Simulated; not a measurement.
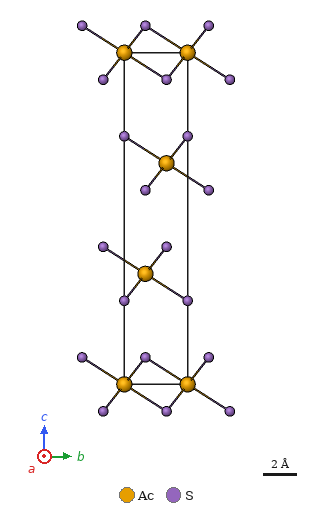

Crystalline AcS$_{2}$ (built on the CdCl2 type) (coarse preliminary run), before the relaxation. Style: ball-and-stick. Shown: the conventional cell (3 times the calculation's cell), along the a axis. Lengths and directions refer to the drawn axes.

These are results of DFT LDA, scalar-relativistic, plane waves, PAW, not measurements.

Input
```yaml
crystal:
  lattice:
    - [2.2708810455, 1.3110937829, 6.8657286675]
    - [-2.2708810455, 1.3110937829, 6.8657286675]
    - [0.0, -2.6221875658, 6.8657286675]
  atoms:
    - { symbol: Ac, position: [0.0, 0.0, 0.0] }
    - { symbol: S, position: [0.252, 0.252, 0.252] }
    - { symbol: S, position: [0.748, 0.748, 0.748] }
basis:
  ecutwfc: 600
  ecutrho_ratio: 5
kpoints:
  mp_grid: { grid: [6, 6, 6] }
hamiltonian:
  xc: lda
scf:
  occupations: { method: gaussian, width: 0.05 }
output:
  forces: true
  stress: true
  eigenvalues: true
relax:
  f_tol: 0.04
  max_steps: 40
  cell: { stress_tol: 0.4, fix: [volume] }
```

### Where does the relaxation end?

The energy falls by 173 meV per atom in 2 accepted moves (3 points after the start). Largest force component: 1.3 eV/Å at the start, 0.02 eV/Å at the end. The pressure goes from −6.18 to −0.48 GPa. At 1 point the geometry stayed and the basis and grid were re-selected for the new cell (energy shift of less than 0.05 meV per atom at most each time). The largest moves relative to the cell, 0.39 Å, are those of S2 and S3. S2 goes along +c. Ac stays in place. The drawn cell changes at constant volume: a = b 4.542 → 4.538 Å (−0.1 %), c 20.597 → 20.630 Å (+0.2 %). Some distances before and after: Ac1–S2 3.112 → 2.919 Å. Among the angles between lasting bonds that change: S2–Ac1–S2 93.7° → 102.0°, S2–Ac1–S3 86.3° → 78.0°, Ac1–S3–Ac1 93.7° → 102.0°. The space group stays R-3m (No. 166). The run took of the order of 70 core-seconds on a shared host.

The structure at the end:

```
CELL_PARAMETERS angstrom
2.26907 1.31005 6.87670
-2.26907 1.31005 6.87670
0.00000 -2.62010 6.87670
ATOMIC_POSITIONS crystal
Ac 0.00000 0.00000 0.00000
S 0.27093 0.27093 0.27093
S 0.72907 0.72907 0.72907
```

The end point in the same view:

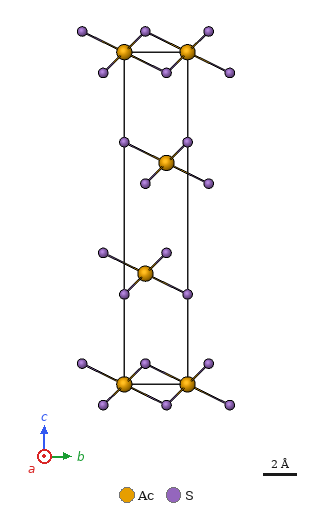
